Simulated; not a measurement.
# Layer-resolved density of states of Cl/Mg(0001)

The density of states of Cl/Mg(0001), projected onto the atoms of each layer (PBE, 6 × 6 k-points in the plane). Symbols along the top name the layers, the dashed line is the Fermi level. The brightest or darkest 1 % of values share one colour.

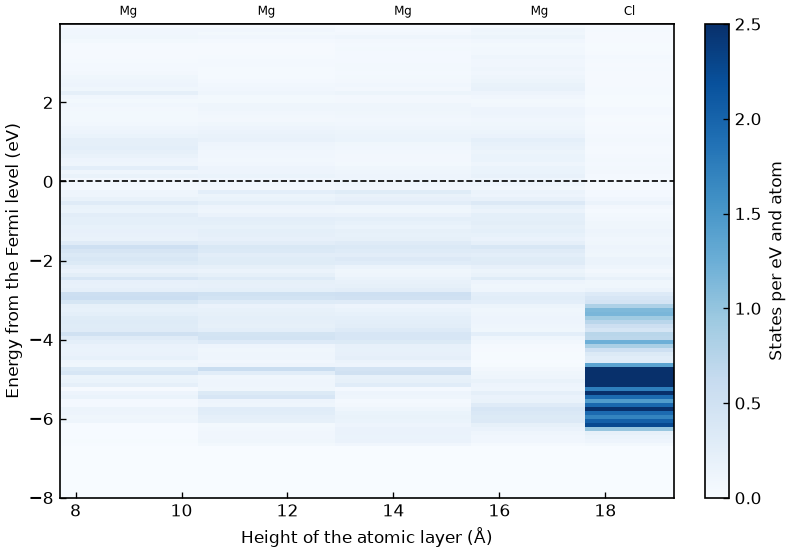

The filled Cl states in this window gather around −5.1 eV: 60 % of them lie within 0.75 eV of it. Within 1 eV of the Fermi level the Mg layers at 9.0 and 16.8 Å have the most states, 0.17 per eV and atom, and the Cl layer at 18.5 Å the fewest, 0.06. There is one Cl atom to 17.8 Å² of surface. Cl sits on the upper face alone, in fcc hollows; whether it would rather sit elsewhere isn't told here. The lower face is bare.

Values given without a source come from calculations.

Measured cost: 2.1 min on 4 threads of Arm Neoverse V2, shared host (relaxation of atoms and DOS, PBE, Mg8Cl, 18 atoms, k-mesh 6×6×1, cutoff 420 eV).
